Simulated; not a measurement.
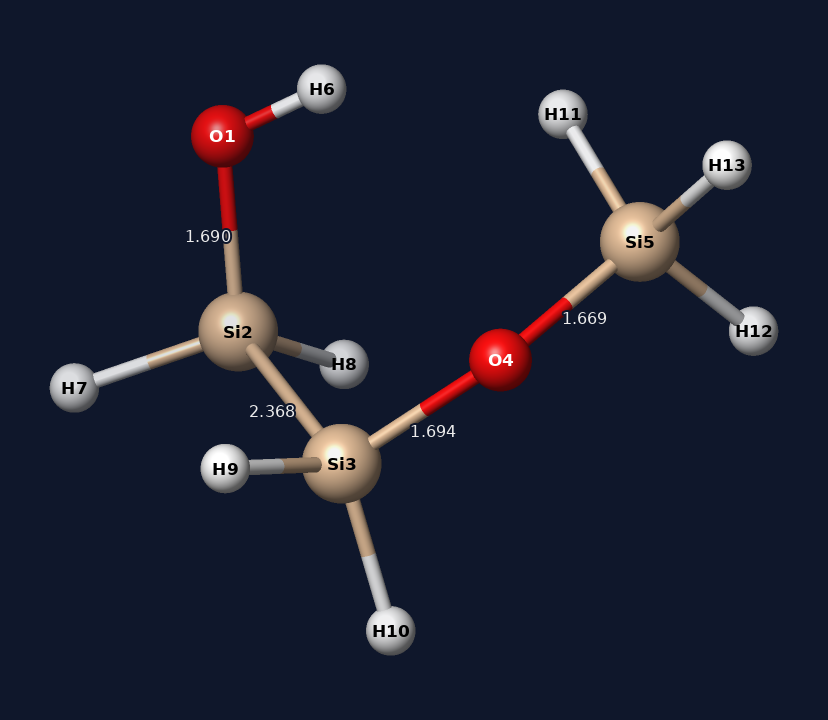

The numbers beside the sticks are distances in Å. Sticks don't show bond order. Computed geometry: PBE-D4/def2-SVP optimisation. No frequency run is at hand to confirm it as a minimum.

Q: Assign a bond order to each marked bond.

A: O1–Si2 single; Si2–Si3 single; Si3–O4 single; O4–Si5 single.

Q: Give the structure as SMILES.

A: O[SiH2][SiH2]O[SiH3]

The run behind this (13 atoms in its input) needed 19 s (wall time) on 4 threads of Arm Neoverse V1. The host was shared, and the program was a development build.
